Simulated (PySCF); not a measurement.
## Geometry relaxation of C₄H₇Al

The run: geometry relaxation of C₄H₇Al. Method and program: PBE0-D3(BJ)/def2-SVP geometry optimisation, gas phase (PySCF 2.14.0).

It belongs to a series of runs on one base structure; here: constitutional isomer.

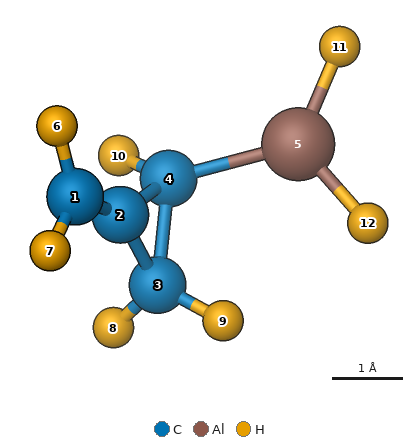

*The input geometry (ball-and-stick view, seen at a tilt; atoms are numbered from 1 in the order of the input). Sticks mark near contacts.*

Input:
```
{"job": {"xc": "PBE0", "basis": "def2-SVP", "d3": "d3bj", "grid": 1, "shake": 0.01, "kind": "geom"}, "charge": 0, "multiplicity": 1}
C     -1.433820     1.433540    -0.185140
C     -0.800380     0.326120    -0.107750
C     -0.629750    -0.935230     0.581280
C      0.242760    -0.578370    -0.681770
Al     2.072860    -0.265980    -0.109860
H     -1.267100     2.175720    -0.978370
H     -2.206710     1.718950     0.527580
H     -1.368010    -1.681580     0.534890
H     -0.079060    -0.908740     1.560060
H     -0.120690    -1.077120    -1.585060
H      3.241150     0.207720    -0.982000
H      2.388440    -0.443290     1.417100
```

The first line tells a small driver script what to run in PySCF; the rest is the geometry in Å.

Launched with:
```bash
OMP_NUM_THREADS=1 python <driver script> task.json out
```

What the program printed:
```
step   0  E = -398.47999571  max force = 0.062541
step   1  E = -398.48919611  max force = 0.007297
step   2  E = -398.49023062  max force = 0.004151
step   3  E = -398.49073769  max force = 0.004287
step   4  E = -398.49093988  max force = 0.002753
step   5  E = -398.49106516  max force = 0.001692
step   6  E = -398.49110762  max force = 0.001317
step   7  E = -398.49112918  max force = 0.000777
step   8  E = -398.49113700  max force = 0.000854
step   9  E = -398.49113912  max force = 0.000659
step  10  E = -398.49114016  max force = 0.000280
optimisation converged
```

Trajectory as extended XYZ (Å, eV, eV/Å), 11 frames, from step=0 to step=10:
```
12
Properties=species:S:1:pos:R:3:forces:R:3 step=0 energy=-10843.19298
C    -1.4338    1.4335   -0.1851   -1.6338   3.2160  -0.5116
C    -0.8004    0.3261   -0.1077    2.0242  -2.9392   0.0898
C    -0.6298   -0.9352    0.5813    1.9000   1.2461   0.8047
C     0.2428   -0.5784   -0.6818   -0.9688   0.0155   0.7910
Al    2.0729   -0.2660   -0.1099   -0.4427  -0.0180   0.0369
H    -1.2671    2.1757   -0.9784    0.1908  -0.1691   0.0493
H    -2.2067    1.7189    0.5276   -0.1753  -0.1412   0.1953
H    -1.3680   -1.6816    0.5349   -1.2584  -1.2221  -0.2448
H    -0.0791   -0.9087    1.5601   -0.4667  -0.1019  -0.6482
H    -0.1207   -1.0771   -1.5851    0.3040  -0.0465  -0.2516
H     3.2412    0.2077   -0.9820    0.6017   0.2121  -0.6689
H     2.3884   -0.4433    1.4171   -0.0750  -0.0517   0.3581
12
Properties=species:S:1:pos:R:3:forces:R:3 step=1 energy=-10843.44334
C    -1.4342    1.4691   -0.1790    0.2057  -0.2561   0.0345
C    -0.7944    0.3086   -0.0717   -0.0610   0.2663  -0.1253
C    -0.6763   -0.9671    0.6010   -0.0246  -0.3125  -0.0170
C     0.2528   -0.5910   -0.5978   -0.3752  -0.1516   0.2852
Al    2.1069   -0.2269   -0.1229    0.0762   0.1528   0.0094
H    -1.1644    2.1934   -0.9478    0.0431   0.0911  -0.0823
H    -2.2508    1.7265    0.4975   -0.0724  -0.0120   0.0426
H    -1.4513   -1.7420    0.4656    0.1624   0.2497  -0.1180
H    -0.2246   -0.9928    1.5984    0.0737  -0.0076   0.0709
H    -0.0217   -1.0834   -1.5398    0.0987   0.0421  -0.0982
H     3.2510    0.2389   -1.1396   -0.1352  -0.0894  -0.0040
H     2.4462   -0.3620    1.4278    0.0087   0.0272   0.0022
12
Properties=species:S:1:pos:R:3:forces:R:3 step=2 energy=-10843.47149
C    -1.3912    1.4683   -0.1717    0.0347   0.0098   0.0345
C    -0.7826    0.2955   -0.0584   -0.0720   0.0356  -0.0908
C    -0.7068   -0.9978    0.5964    0.1148  -0.0618   0.1002
C     0.2543   -0.6191   -0.5643   -0.1605  -0.2134   0.1809
Al    2.0962   -0.1953   -0.0989   -0.0105   0.0649  -0.0605
H    -1.0768    2.2053   -0.9167   -0.0097  -0.0195  -0.0084
H    -2.2339    1.7258    0.4758    0.0095   0.0167   0.0112
H    -1.4846   -1.7491    0.4108    0.0012   0.0893  -0.0791
H    -0.2833   -1.0509    1.6084   -0.0117  -0.0119  -0.0229
H     0.0053   -1.0993   -1.5211    0.0977   0.0865  -0.0628
H     3.1484    0.2399   -1.2114    0.0150  -0.0280   0.0172
H     2.4942   -0.2518    1.4427   -0.0086   0.0318  -0.0195
12
Properties=species:S:1:pos:R:3:forces:R:3 step=3 energy=-10843.48529
C    -1.3460    1.4632   -0.1552   -0.0129   0.1280   0.0255
C    -0.7724    0.2747   -0.0423   -0.1194  -0.1530  -0.0100
C    -0.7403   -1.0357    0.5931    0.2204   0.1760   0.1220
C     0.2516   -0.6592   -0.5303    0.0180  -0.1773  -0.0567
Al    2.0805   -0.1530   -0.1022   -0.0508  -0.0243   0.0327
H    -0.9956    2.1919   -0.8940   -0.0362  -0.0128   0.0316
H    -2.1911    1.7439    0.4814    0.0346   0.0062  -0.0223
H    -1.5276   -1.7546    0.3544   -0.1024  -0.0313  -0.0464
H    -0.3498   -1.1215    1.6162   -0.0341  -0.0162  -0.0371
H     0.0327   -1.1154   -1.5064    0.0408   0.0622  -0.0262
H     3.0982    0.2421   -1.2551    0.0392   0.0085  -0.0208
H     2.4992   -0.1049    1.4319    0.0026   0.0341   0.0077
12
Properties=species:S:1:pos:R:3:forces:R:3 step=4 energy=-10843.49079
C    -1.3233    1.4602   -0.1472   -0.0240   0.0727   0.0652
C    -0.7665    0.2619   -0.0425   -0.0466  -0.1008  -0.0047
C    -0.7448   -1.0514    0.5891    0.0934   0.1416   0.0277
C     0.2488   -0.6841   -0.5299    0.0727  -0.0774  -0.1105
Al    2.0657   -0.1406   -0.0992   -0.0355  -0.0021   0.0194
H    -0.9770    2.1925   -0.8833    0.0067  -0.0290   0.0043
H    -2.1567    1.7489    0.4997   -0.0008   0.0035  -0.0065
H    -1.5461   -1.7517    0.3374   -0.0692  -0.0364  -0.0028
H    -0.3593   -1.1532    1.6112   -0.0274  -0.0086  -0.0005
H     0.0441   -1.1244   -1.5164    0.0025   0.0149   0.0133
H     3.0819    0.2347   -1.2616    0.0336   0.0049  -0.0083
H     2.4726   -0.0213    1.4344   -0.0053   0.0167   0.0033
12
Properties=species:S:1:pos:R:3:forces:R:3 step=5 energy=-10843.49420
C    -1.3014    1.4558   -0.1303    0.0546   0.0020  -0.0021
C    -0.7600    0.2477   -0.0449   -0.0381  -0.0668   0.0171
C    -0.7433   -1.0664    0.5816   -0.0415   0.0451  -0.0331
C     0.2434   -0.7089   -0.5447    0.0870   0.0354  -0.0685
Al    2.0443   -0.1250   -0.1020    0.0044   0.0207   0.0055
H    -0.9484    2.1779   -0.8722   -0.0185   0.0301  -0.0010
H    -2.1214    1.7588    0.5268    0.0046  -0.0123   0.0003
H    -1.5626   -1.7498    0.3312    0.0077  -0.0132   0.0275
H    -0.3557   -1.1769    1.6012   -0.0091  -0.0192   0.0170
H     0.0456   -1.1395   -1.5362   -0.0400  -0.0165   0.0322
H     3.0828    0.2352   -1.2528    0.0028  -0.0043   0.0048
H     2.4160    0.0627    1.4340   -0.0140  -0.0009   0.0004
12
Properties=species:S:1:pos:R:3:forces:R:3 step=6 energy=-10843.49535
C    -1.2876    1.4537   -0.1263    0.0073  -0.0062   0.0347
C    -0.7546    0.2407   -0.0507   -0.0071  -0.0006  -0.0564
C    -0.7392   -1.0715    0.5764   -0.0585  -0.0037  -0.0235
C     0.2413   -0.7205   -0.5591    0.0677   0.0438  -0.0068
Al    2.0326   -0.1166   -0.1054    0.0230   0.0210   0.0036
H    -0.9497    2.1854   -0.8660    0.0189  -0.0156  -0.0117
H    -2.0975    1.7528    0.5444   -0.0114   0.0002   0.0121
H    -1.5661   -1.7506    0.3352    0.0351   0.0034   0.0154
H    -0.3469   -1.1839    1.5942    0.0004  -0.0123   0.0087
H     0.0398   -1.1547   -1.5475   -0.0451  -0.0165   0.0182
H     3.0950    0.2370   -1.2377   -0.0164  -0.0077   0.0027
H     2.3723    0.0996    1.4340   -0.0138  -0.0058   0.0030
12
Properties=species:S:1:pos:R:3:forces:R:3 step=7 energy=-10843.49594
C    -1.2852    1.4529   -0.1242    0.0170   0.0020   0.0187
C    -0.7537    0.2391   -0.0533   -0.0250  -0.0071  -0.0349
C    -0.7367   -1.0728    0.5734   -0.0260  -0.0157   0.0006
C     0.2414   -0.7206   -0.5652    0.0399   0.0194   0.0132
Al    2.0290   -0.1112   -0.1047    0.0171   0.0136  -0.0039
H    -0.9466    2.1820   -0.8662    0.0056  -0.0020  -0.0026
H    -2.0915    1.7537    0.5504   -0.0048  -0.0015   0.0019
H    -1.5620   -1.7543    0.3357    0.0198   0.0031  -0.0027
H    -0.3416   -1.1879    1.5902    0.0007   0.0032   0.0029
H     0.0344   -1.1588   -1.5503   -0.0253  -0.0066   0.0039
H     3.0964    0.2420   -1.2315   -0.0091  -0.0035   0.0013
H     2.3554    0.1075    1.4372   -0.0100  -0.0050   0.0017
12
Properties=species:S:1:pos:R:3:forces:R:3 step=8 energy=-10843.49615
C    -1.2825    1.4515   -0.1222    0.0178   0.0076   0.0115
C    -0.7533    0.2367   -0.0548   -0.0439  -0.0155  -0.0268
C    -0.7364   -1.0759    0.5704    0.0125   0.0021   0.0199
C     0.2432   -0.7209   -0.5670    0.0195  -0.0073   0.0149
Al    2.0275   -0.1043   -0.1042    0.0032  -0.0015  -0.0010
H    -0.9404    2.1810   -0.8625   -0.0027   0.0024   0.0025
H    -2.0895    1.7518    0.5520    0.0004   0.0000  -0.0024
H    -1.5579   -1.7605    0.3310    0.0008  -0.0007  -0.0122
H    -0.3430   -1.1908    1.5881    0.0006   0.0052  -0.0028
H     0.0321   -1.1624   -1.5499   -0.0052   0.0061  -0.0042
H     3.0961    0.2492   -1.2288   -0.0008   0.0023  -0.0008
H     2.3435    0.1160    1.4394   -0.0021  -0.0007   0.0015
12
Properties=species:S:1:pos:R:3:forces:R:3 step=9 energy=-10843.49621
C    -1.2819    1.4501   -0.1213    0.0148   0.0073   0.0091
C    -0.7540    0.2345   -0.0562   -0.0339  -0.0114  -0.0191
C    -0.7359   -1.0782    0.5684    0.0182   0.0031   0.0160
C     0.2449   -0.7212   -0.5677    0.0040  -0.0081   0.0115
Al    2.0269   -0.1003   -0.1027   -0.0037  -0.0037  -0.0019
H    -0.9384    2.1808   -0.8597   -0.0037   0.0022   0.0030
H    -2.0894    1.7497    0.5527    0.0003  -0.0001  -0.0029
H    -1.5549   -1.7646    0.3265   -0.0043  -0.0033  -0.0095
H    -0.3438   -1.1928    1.5866   -0.0011   0.0050  -0.0030
H     0.0329   -1.1625   -1.5505    0.0043   0.0052  -0.0042
H     3.0956    0.2549   -1.2264    0.0030   0.0038   0.0003
H     2.3372    0.1210    1.4418    0.0021   0.0001   0.0007
12
Properties=species:S:1:pos:R:3:forces:R:3 step=10 energy=-10843.49624
C    -1.2821    1.4473   -0.1196    0.0059   0.0036   0.0055
C    -0.7560    0.2307   -0.0585   -0.0108  -0.0043  -0.0099
C    -0.7355   -1.0825    0.5647    0.0144   0.0049   0.0023
C     0.2480   -0.7215   -0.5679   -0.0136   0.0003   0.0034
Al    2.0266   -0.0936   -0.0999   -0.0091  -0.0050   0.0001
H    -0.9361    2.1808   -0.8541   -0.0024   0.0007   0.0017
H    -2.0918    1.7448    0.5526    0.0003  -0.0007  -0.0014
H    -1.5503   -1.7721    0.3177   -0.0049  -0.0040  -0.0007
H    -0.3469   -1.1954    1.5843   -0.0024  -0.0008  -0.0006
H     0.0373   -1.1614   -1.5516    0.0121  -0.0001  -0.0022
H     3.0955    0.2664   -1.2219    0.0043   0.0043   0.0021
H     2.3306    0.1280    1.4458    0.0062   0.0009  -0.0003
```

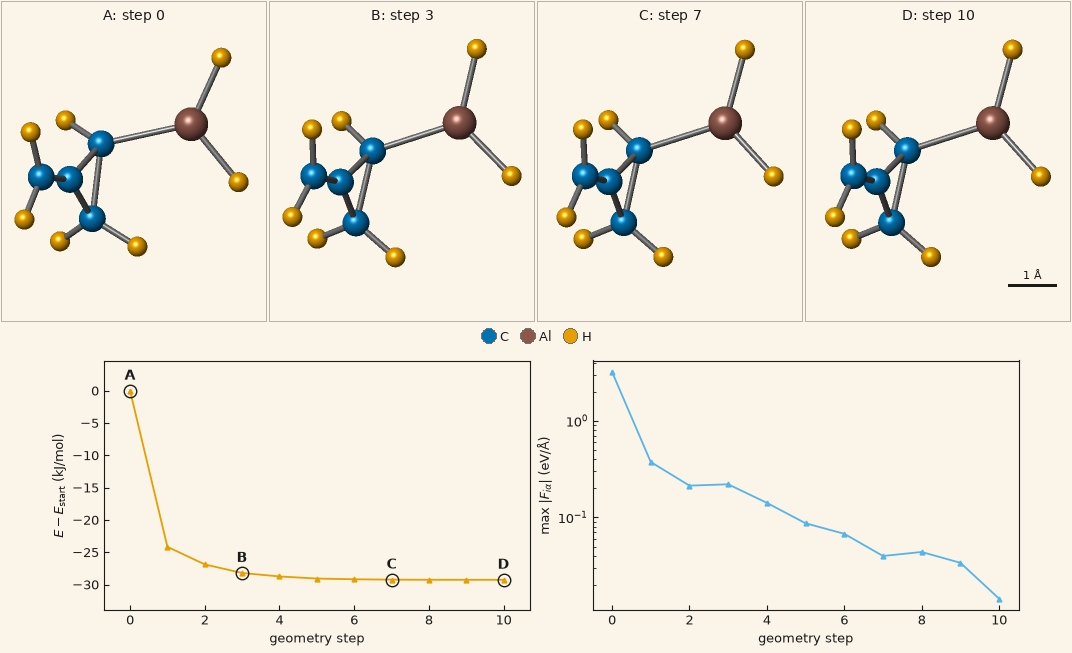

*Frames of the relaxation (ball-and-stick view, seen at a tilt) above the curves, on which the letters mark them (steps are counted from 0).*

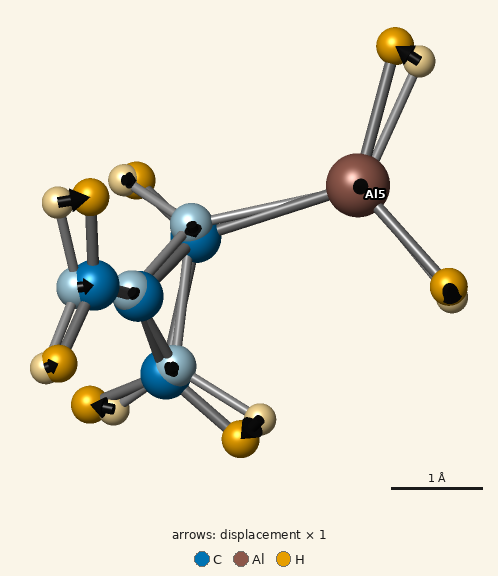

*Start (faint) and end (solid) with the displacements as black arrows, at true length (ball-and-stick view, seen at a tilt). The two geometries are laid on each other by the best rigid fit.*

The energy falls by 29.3 kJ/mol in 10 geometry steps. Largest force component: 3.2 eV/Å at the start, 0.014 eV/Å at the end. The atom that moves furthest after the best rigid fit is H12 (0.56 Å). Largest moves by element: H 0.56 Å, C 0.19 Å, Al 0.16 Å. Distances before and after: Al5–H11 1.533 → 1.591 Å, C1–C2 1.278 → 1.327 Å, C3–H8 1.051 → 1.096 Å, C3–C4 1.576 → 1.543 Å. Among the angles that change: C3–C4–Al5 108.8° → 118.8°, Al5–C4–H10 129.0° → 121.4°, C2–C4–Al5 116.5° → 109.4°. (Atoms are counted from 1 in the order of the input.)

Results in brief:

| quantity | value |
| --- | --- |
| outcome | converged |
| total energy | −398.491140 hartree |
| dipole moment | 0.80 D |
| point group | C1 |
| hardware | 1 CPU thread, shared host |
| wall time | 60 s |
| peak memory | 0.46 GiB |

Hardware: one thread of Intel Xeon Platinum 8259CL. The machine was shared with other jobs.
